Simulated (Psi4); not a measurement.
# Run report: C2H4B2N2, interaction calculation (part 1 of 3)

System: C2H4B2N2.
Method: PBE/aug-cc-pVDZ, RKS, dispersion D3(0) (Psi4 1.11).

The geometry comes from this level: GFN2-xTB.

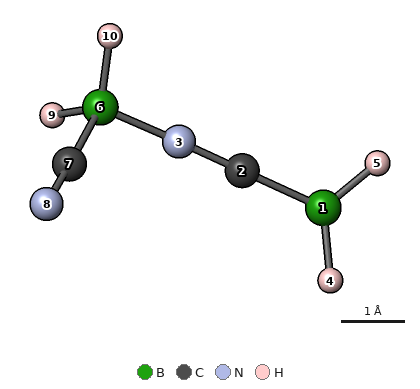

**Figure 1.** The input geometry (ball-and-stick view, seen at a tilt; atoms are numbered from 1 in the order of the input).

**Results in brief**

| quantity | value |
| --- | --- |
| outcome | converged |
| basis functions | 174 |
| hardware | 1 thread of AMD EPYC (Zen 5), 24 GiB of memory available, shared host |
| wall time | 36 s |
| peak memory | 1.4 GiB |

**Input (calc.py)**
```python
import psi4

psi4.set_memory(1600000000)
psi4.set_num_threads(1)
psi4.set_output_file('output.dat', False)

mol = psi4.geometry("""
0 1
B     -0.617520     0.671080    -2.387020
C     -0.347600     0.437190    -0.943080
N     -0.139680     0.257070     0.184030
H     -0.837950    -0.246030    -3.072930
H     -0.605460     1.765360    -2.792150
--
0 1
B      0.147900    -0.002740     1.572510
C      0.976720    -1.323340     1.620800
N      1.610570    -2.276360     1.676150
H     -0.903370    -0.213370     2.099420
H      0.716390     0.931150     2.042260
symmetry c1
no_reorient
no_com
""")

result, w = psi4.energy("pbe-d3zero2b/aug-cc-pVDZ", bsse_type=['cp', 'nocp'], return_wfn=True)
print(f'pbe-d3zero2b/aug-cc-pVDZ energy: {result:.10f} Eh')
for k, v in sorted(psi4.core.scalar_variables().items()):
    print(f'{k:45s} {v:18.10f}')
```

Launch command:
```bash
python calc.py
```

**The program's output**
```
Psi4 1.11 release

  //>>>>>>>>>>>>>>>>>>>>>>>>>>>>>>>>>>>//
  //   ManyBody Setup: N-Body Levels 2 //
  //<<<<<<<<<<<<<<<<<<<<<<<<<<<<<<<<<<<//

    Model chemistry "(auto)" (§A):          5
        Number of 1-body computations:      4 (nocp: 2, cp: 2, vmfc_compute: 0)
        Number of 2-body computations:      1 (nocp: 1, cp: 1, vmfc_compute: 0)

    -----------------------------------------------------------------------
                               Psi4 1.11 release

    h
    h
    h

    -----------------------------------------------------------------------

    Memory:     1.5 GiB
    Threads:    1
                ecpint, einsums, f̶o̶r̶t̶e̶, gauxc, gcp, g̶d̶m̶a̶, geometric, g̶p̶u̶_̶d̶f̶c̶c̶,
                i̶n̶t̶e̶g̶r̶a̶t̶o̶r̶x̶x̶, i̶p̶i̶, libefp, m̶d̶i̶, m̶p̶2̶d̶, m̶r̶c̶c̶, ooo,
                o̶p̶e̶n̶f̶e̶r̶m̶i̶o̶n̶p̶s̶i̶4̶, pcmsolver, p̶s̶i̶4̶f̶o̶c̶k̶c̶i̶, p̶s̶i̶x̶a̶s̶,
                p̶y̶e̶i̶n̶s̶u̶m̶s̶, r̶e̶s̶p̶, s̶i̶m̶i̶n̶t̶, s̶n̶s̶m̶p̶2̶,
                v̶2̶r̶d̶m̶_̶c̶a̶s̶s̶c̶f̶

   => Loading Basis Set <=

    Name: AUG-CC-PVDZ
    Role: ORBITAL
    Keyword: BASIS

   => PBE-D3: Empirical Dispersion <=

        s6 =       1.000000
        s8 =       0.722000
       sr6 =       1.217000
    alpha6 =      14.000000
       sr8 =       1.000000

         ---------------------------------------------------------
                                   SCF
                              RKS Reference
                        1 Threads,   1525 MiB Core
         ---------------------------------------------------------

  ==> Geometry <==

    Molecular point group: c1
    Full point group: C1

    Geometry (in Bohr), charge = 0, multiplicity = 1:

       Center              X                  Y                   Z               Mass
    ------------   -----------------  -----------------  -----------------  -----------------
         B           -1.166943676993     1.268157408272    -4.510814055990    11.009305360000
         C           -0.656868801209     0.826169364789    -1.782162914397    12.000000000000
         N           -0.263956945204     0.485791895071     0.347766298868    14.003074004430
         H           -1.583496006827    -0.464929318646    -5.806996102703     1.007825032230
         H           -1.144153579920     3.336046912838    -5.276398801197     1.007825032230

  Running in c1 symmetry.

  Rotational constants: A =      4.12372  B =      0.15911  C =      0.15434 [cm^-1]
  Rotational constants: A = 123626.11164  B =   4770.12775  C =   4627.12312 [MHz]
  Nuclear repulsion =   46.591229166750928

  Charge       = 0
  Multiplicity = 1
  Electrons    = 20
  Nalpha       = 10
  Nbeta        = 10

  ==> Algorithm <==

  SCF Algorithm Type is DF.
  DIIS enabled.
  MOM disabled.
  Fractional occupation disabled.
  Guess Type is SAD.
  Energy threshold   = 1.00e-06
  Density threshold  = 1.00e-06
  Integral threshold = 1.00e-12

  ==> Primary Basis <==

  Basis Set: AUG-CC-PVDZ
    Blend: AUG-CC-PVDZ
    Number of shells: 37
    Number of basis functions: 87
    Number of Cartesian functions: 93
    Spherical Harmonics?: true
    Max angular momentum: 2

  ==> DFT Potential <==

   => LibXC <=

    Version 7.1.2

   => Composite Functional: PBE-D3ZERO2B <=

    PBE GGA Exchange-Correlation Functional

    Deriv               =              1
    GGA                 =           TRUE
    Meta                =          FALSE

    Exchange Hybrid     =          FALSE
    MP2 Hybrid          =          FALSE

   => Exchange Functionals <=

    1.0000     XC_GGA_X_PBE

   => Correlation Functionals <=

    1.0000     XC_GGA_C_PBE

   => LibXC Density Thresholds  <==

    XC_GGA_C_PBE:  1.00E-12
    XC_GGA_X_PBE:  1.00E-15

   => Molecular Quadrature <=

    Radial Scheme          =       TREUTLER
    Pruning Scheme         =           NONE
    Nuclear Scheme         =       TREUTLER

    Blocking Scheme        =         OCTREE
    BS radius alpha        =              1
    Pruning alpha          =              1
    Radial Points          =             75
    Spherical Points       =            302
    Total Points           =         110136
    Total Blocks           =            878
    Max Points             =            256
    Max Functions          =             87
    Weights Tolerance      =       1.00E-15

   => Loading Basis Set <=

    Name: (AUG-CC-PVDZ AUX)
    Role: JKFIT
    Keyword: DF_BASIS_SCF

  ==> Integral Setup <==

  DFHelper Memory: AOs need 0.020 GiB; user supplied 0.852 GiB.
  SCF_SUBTYPE=INCORE selected. In-core MEM_DF algorithm will be used.
  Using in-core AOs.

  ==> MemDFJK: Density-Fitted J/K Matrices <==

    J tasked:                   Yes
    K tasked:                    No
    wK tasked:                   No
    Memory [MiB]:               872
    Algorithm:                 Core
    Schwarz Cutoff:           1E-12
    Mask sparsity (%):       0.0000
    Fitting Condition:        1E-10

   => Auxiliary Basis Set <=

  Basis Set: (AUG-CC-PVDZ AUX)
    Blend: AUG-CC-PVDZ-JKFIT
    Number of shells: 108
    Number of basis functions: 322
    Number of Cartesian functions: 373
    Spherical Harmonics?: true
    Max angular momentum: 3

  Cached 100.0% of DFT collocation blocks in 0.265 [GiB].

  Minimum eigenvalue in the overlap matrix is 1.3075451124E-04.
  Reciprocal condition number of the overlap matrix is 1.6687020360E-05.
    Using symmetric orthogonalization.

  ==> Pre-Iterations <==

  SCF Guess: Superposition of Atomic Densities via on-the-fly atomic UHF (no occupation information).

   -------------------------
    Irrep   Nso     Nmo
   -------------------------
     A         87      87
   -------------------------
    Total      87      87
   -------------------------

  ==> Iterations <==

                           Total Energy        Delta E     RMS |[F,P]|

   @DF-RKS iter SAD:  -117.98003162721790   -1.17980e+02   0.00000e+00
   @DF-RKS iter   1:  -118.52502063193259   -5.44989e-01   6.30722e-03 ADIIS/DIIS
   @DF-RKS iter   2:  -118.48547930386577    3.95413e-02   7.08595e-03 ADIIS/DIIS
   @DF-RKS iter   3:  -118.68503535532274   -1.99556e-01   2.83847e-03 ADIIS/DIIS
   @DF-RKS iter   4:  -118.70880281031964   -2.37675e-02   1.64523e-03 ADIIS/DIIS
   @DF-RKS iter   5:  -118.71773193635448   -8.92913e-03   2.53752e-04 ADIIS/DIIS
   @DF-RKS iter   6:  -118.71805511645776   -3.23180e-04   3.07131e-05 DIIS
   @DF-RKS iter   7:  -118.71806037553347   -5.25908e-06   2.88271e-06 DIIS
   @DF-RKS iter   8:  -118.71806042078741   -4.52539e-08   4.90145e-07 DIIS
  Energy and wave function converged.

  ==> Post-Iterations <==

   Electrons on quadrature grid:
      Ntotal   =   20.0000001742 ; deviation = 1.742e-07

    Orbital Energies [Eh]
    ---------------------

    Doubly Occupied:

       1A    -14.033807     2A     -9.938695     3A     -6.568698
       4A     -0.852798     5A     -0.569935     6A     -0.407284
       7A     -0.377222     8A     -0.345372     9A     -0.333009
      10A     -0.307243

    Virtual:

      11A     -0.161894    12A     -0.030701    13A     -0.007088
      14A      0.009375    15A      0.017318    16A      0.017459
      17A      0.046026    18A      0.050334    19A      0.062016
      20A      0.069613    21A      0.084798    22A      0.102209
      23A      0.110393    24A      0.129411    25A      0.129793
      26A      0.141669    27A      0.166204    28A      0.167890
      29A      0.169918    30A      0.218628    31A      0.246670
      32A      0.259907    33A      0.271206    34A      0.294582
      35A      0.318686    36A      0.325867    37A      0.327900
      38A      0.331437    39A      0.344669    40A      0.386150
      41A      0.391508    42A      0.396212    43A      0.417182
      44A      0.441024    45A      0.476856    46A      0.557554
      47A      0.563331    48A      0.582432    49A      0.628207
      50A      0.650777    51A      0.667043    52A      0.687457
      53A      0.742768    54A      0.756625    55A      0.765015
      56A      0.795175    57A      0.861341    58A      0.899332
      59A      0.917018    60A      0.919976    61A      1.005551
      62A      1.005900    63A      1.110369    64A      1.155082
      65A      1.263827    66A      1.293635    67A      1.345312
      68A      1.362468    69A      1.364886    70A      1.385321
      71A      1.440199    72A      1.524319    73A      1.631266
      74A      1.726660    75A      1.791582    76A      1.825918
      77A      1.994124    78A      2.078676    79A      2.207953
      80A      2.211727    81A      2.238333    82A      2.336970
      83A      2.430413    84A      2.496146    85A      2.765141
      86A      2.875716    87A      2.990374

    Final Occupation by Irrep:
              A
    DOCC [    10 ]
    NA   [    10 ]
    NB   [    10 ]

  @DF-RKS Final Energy:  -118.71806042078741

   => Energetics <=

    Nuclear Repulsion Energy =             46.5912291667509280
    One-Electron Energy =                -251.0513664671079255
    Two-Electron Energy =                 102.6299128349647845
    DFT Exchange-Correlation Energy =     -16.8873448499481817
    Empirical Dispersion Energy =          -0.0004911054470223
    VV10 Nonlocal Energy =                  0.0000000000000000
    Total Energy =                       -118.7180604207874097

Computation Completed

Properties will be evaluated at   0.000000,   0.000000,   0.000000 [a0]

Properties computed using the SCF density matrix

 Multipole Moments:

 ------------------------------------------------------------------------------------
     Multipole            Electronic (a.u.)      Nuclear  (a.u.)        Total (a.u.)
 ------------------------------------------------------------------------------------

 L = 1.  Multiply by 2.5417464519 to convert [e a0] to [Debye]
 Dipole X            :         14.1741234          -14.3512794           -0.1771560
 Dipole Y            :        -17.4150012           17.5694641            0.1544629
 Dipole Z            :         40.9343236          -41.8960786           -0.9617550
 Magnitude           :                                                    0.9900584

 ------------------------------------------------------------------------------------

	total time  =          2 seconds =       0.03 minutes

    Psi4 run time: 0:00:02.36

    -----------------------------------------------------------------------
                               Psi4 1.11 release

    h
    h
    h

    -----------------------------------------------------------------------

    Memory:     1.5 GiB
    Threads:    1
                ecpint, einsums, f̶o̶r̶t̶e̶, gauxc, gcp, g̶d̶m̶a̶, geometric, g̶p̶u̶_̶d̶f̶c̶c̶,
                i̶n̶t̶e̶g̶r̶a̶t̶o̶r̶x̶x̶, i̶p̶i̶, libefp, m̶d̶i̶, m̶p̶2̶d̶, m̶r̶c̶c̶, ooo,
                o̶p̶e̶n̶f̶e̶r̶m̶i̶o̶n̶p̶s̶i̶4̶, pcmsolver, p̶s̶i̶4̶f̶o̶c̶k̶c̶i̶, p̶s̶i̶x̶a̶s̶,
                p̶y̶e̶i̶n̶s̶u̶m̶s̶, r̶e̶s̶p̶, s̶i̶m̶i̶n̶t̶, s̶n̶s̶m̶p̶2̶,
                v̶2̶r̶d̶m̶_̶c̶a̶s̶s̶c̶f̶

  ==> Geometry <==

    Molecular point group: c1
    Full point group: C1

    Geometry (in Bohr), charge = 0, multiplicity = 1:

       Center              X                  Y                   Z               Mass
    ------------   -----------------  -----------------  -----------------  -----------------
         B            0.279490493955    -0.005177849584     2.971613229544    11.009305360000
         C            1.845733301257    -2.500750170863     3.062868104142    12.000000000000
         N            3.043536205879    -4.301696962947     3.167464445186    14.003074004430
         H           -1.707121889955    -0.403210863389     3.967328822309     1.007825032230
         H            1.353780899017     1.759618481720     3.859312076978     1.007825032230

  Running in c1 symmetry.

  Rotational constants: A =      0.61749  B =      0.07484  C =      0.06781 [cm^-1]
  Rotational constants: A =  18511.88771  B =   2243.51355  C =   2032.89339 [MHz]
  Nuclear repulsion =   46.155118877771493

  Charge       = 0
  Multiplicity = 1
  Electrons    = 20
  Nalpha       = 10
  Nbeta        = 10

   => Molecular Quadrature <=

    Radial Scheme          =       TREUTLER
    Pruning Scheme         =           NONE
    Nuclear Scheme         =       TREUTLER

    Blocking Scheme        =         OCTREE
    BS radius alpha        =              1
    Pruning alpha          =              1
    Radial Points          =             75
    Spherical Points       =            302
    Total Points           =         110128
    Total Blocks           =            876
    Max Points             =            256
    Max Functions          =             87
    Weights Tolerance      =       1.00E-15

  ==> Integral Setup <==

  DFHelper Memory: AOs need 0.020 GiB; user supplied 0.850 GiB.
  SCF_SUBTYPE=INCORE selected. In-core MEM_DF algorithm will be used.
  Using in-core AOs.

  ==> MemDFJK: Density-Fitted J/K Matrices <==

    J tasked:                   Yes
    K tasked:                    No
    wK tasked:                   No
    Memory [MiB]:               870
    Algorithm:                 Core
    Schwarz Cutoff:           1E-12
    Mask sparsity (%):       0.0000
    Fitting Condition:        1E-10

   => Auxiliary Basis Set <=

  Basis Set: (AUG-CC-PVDZ AUX)
    Blend: AUG-CC-PVDZ-JKFIT
    Number of shells: 108
    Number of basis functions: 322
    Number of Cartesian functions: 373
    Spherical Harmonics?: true
    Max angular momentum: 3

  Cached 100.0% of DFT collocation blocks in 0.267 [GiB].

  Minimum eigenvalue in the overlap matrix is 2.2878074436E-04.
  Reciprocal condition number of the overlap matrix is 2.9084793677E-05.
    Using symmetric orthogonalization.

  ==> Iterations <==

                           Total Energy        Delta E     RMS |[F,P]|

   @DF-RKS iter SAD:  -117.96727422020788   -1.17967e+02   0.00000e+00
   @DF-RKS iter   1:  -118.47909331553296   -5.11819e-01   6.66120e-03 ADIIS/DIIS
   @DF-RKS iter   2:  -118.07842289017464    4.00670e-01   1.12823e-02 ADIIS/DIIS
   @DF-RKS iter   3:  -118.56477192259237   -4.86349e-01   5.47308e-03 ADIIS/DIIS
   @DF-RKS iter   4:  -118.67577335579861   -1.11001e-01   2.09039e-03 ADIIS/DIIS
   @DF-RKS iter   5:  -118.68973654296241   -1.39632e-02   5.56913e-04 ADIIS/DIIS
   @DF-RKS iter   6:  -118.69109018907841   -1.35365e-03   1.10972e-04 ADIIS/DIIS
   @DF-RKS iter   7:  -118.69114675695945   -5.65679e-05   2.03767e-05 DIIS
   @DF-RKS iter   8:  -118.69114863766517   -1.88071e-06   3.53585e-06 DIIS
   @DF-RKS iter   9:  -118.69114870606647   -6.84013e-08   7.74106e-07 DIIS
  Energy and wave function converged.

  ==> Post-Iterations <==

   Electrons on quadrature grid:
      Ntotal   =   20.0000001747 ; deviation = 1.747e-07

    Final Occupation by Irrep:
              A
    DOCC [    10 ]
    NA   [    10 ]
    NB   [    10 ]

  @DF-RKS Final Energy:  -118.69114870606647

   => Energetics <=

    Nuclear Repulsion Energy =             46.1551188777714927
    One-Electron Energy =                -250.2313603058204023
    Two-Electron Energy =                 102.2448273556599503
    DFT Exchange-Correlation Energy =     -16.8592294525963702
    Empirical Dispersion Energy =          -0.0005051810811388
    VV10 Nonlocal Energy =                  0.0000000000000000
    Total Energy =                       -118.6911487060664712

Computation Completed

Properties will be evaluated at   0.000000,   0.000000,   0.000000 [a0]

Properties computed using the SCF density matrix

 Multipole Moments:

 ------------------------------------------------------------------------------------
     Multipole            Electronic (a.u.)      Nuclear  (a.u.)        Total (a.u.)
 ------------------------------------------------------------------------------------

 L = 1.  Multiply by 2.5417464519 to convert [e a0] to [Debye]
 Dipole X            :        -34.0386591           33.4232647           -0.6153944
 Dipole Y            :         44.7406985          -43.7858614            0.9548371
 Dipole Z            :        -63.5189484           63.2341668           -0.2847816
 Magnitude           :                                                    1.1711211

 ------------------------------------------------------------------------------------

	total time  =          2 seconds =       0.03 minutes

    Psi4 run time: 0:00:02.21

    -----------------------------------------------------------------------
                               Psi4 1.11 release

    h
    h
    h

    -----------------------------------------------------------------------

    Memory:     1.5 GiB
    Threads:    1
                ecpint, einsums, f̶o̶r̶t̶e̶, gauxc, gcp, g̶d̶m̶a̶, geometric, g̶p̶u̶_̶d̶f̶c̶c̶,
                i̶n̶t̶e̶g̶r̶a̶t̶o̶r̶x̶x̶, i̶p̶i̶, libefp, m̶d̶i̶, m̶p̶2̶d̶, m̶r̶c̶c̶, ooo,
                o̶p̶e̶n̶f̶e̶r̶m̶i̶o̶n̶p̶s̶i̶4̶, pcmsolver, p̶s̶i̶4̶f̶o̶c̶k̶c̶i̶, p̶s̶i̶x̶a̶s̶,
                p̶y̶e̶i̶n̶s̶u̶m̶s̶, r̶e̶s̶p̶, s̶i̶m̶i̶n̶t̶, s̶n̶s̶m̶p̶2̶,
                v̶2̶r̶d̶m̶_̶c̶a̶s̶s̶c̶f̶

  ==> Geometry <==

    Molecular point group: c1
    Full point group: C1

    Geometry (in Bohr), charge = 0, multiplicity = 1:
```
